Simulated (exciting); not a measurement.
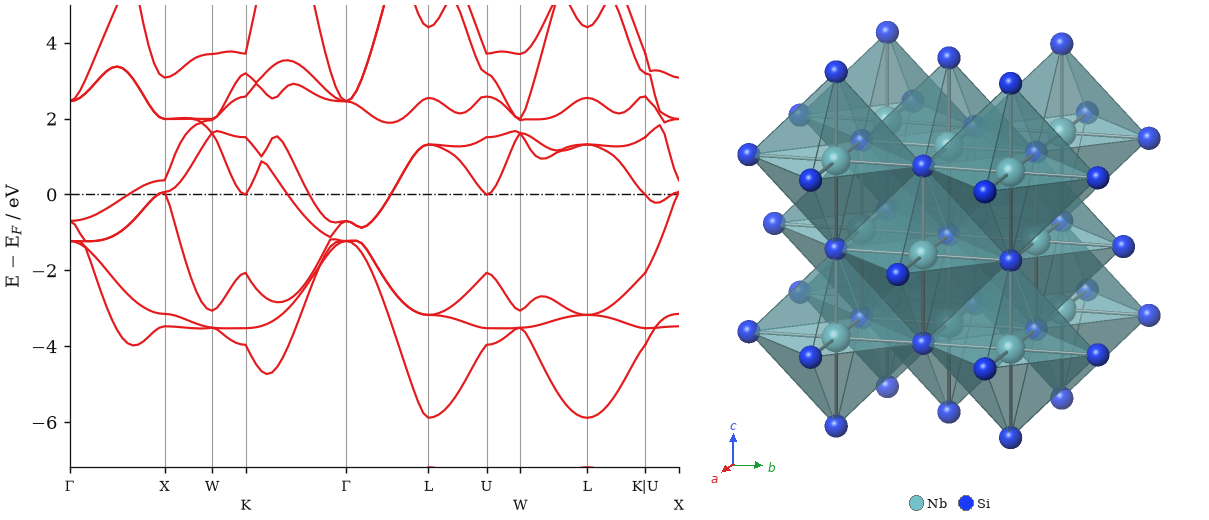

Band structure, beside the structure. Energies are counted from the Fermi level.

Calculation on rocksalt NbSi, space group Fm-3m (No. 225), 2 atoms in the primitive cell; cubic a = 5.148 Å.

exciting; RPBE with TS dispersion, all-electron LAPW+lo, shipped species files, valence relativity iora*, no spin polarisation, no spin-orbit coupling, 9×9×9 k mesh, Gaussian smearing of 0.05 eV.

Question: Metal, semiconductor or insulator?

Answer: A metal: bands cross the Fermi level along this path.

The cell was built by a generator and needn't be a form met in nature. Bands are joined in order of energy, so crossings between the computed points show as kinks or gaps.

Cost: the exciting run behind this (2 atoms in its input) took 77 s of wall time on one thread of Arm Neoverse V1. Command: `OMP_NUM_THREADS=1 exciting_smp`. The host was shared, so the time is rough.
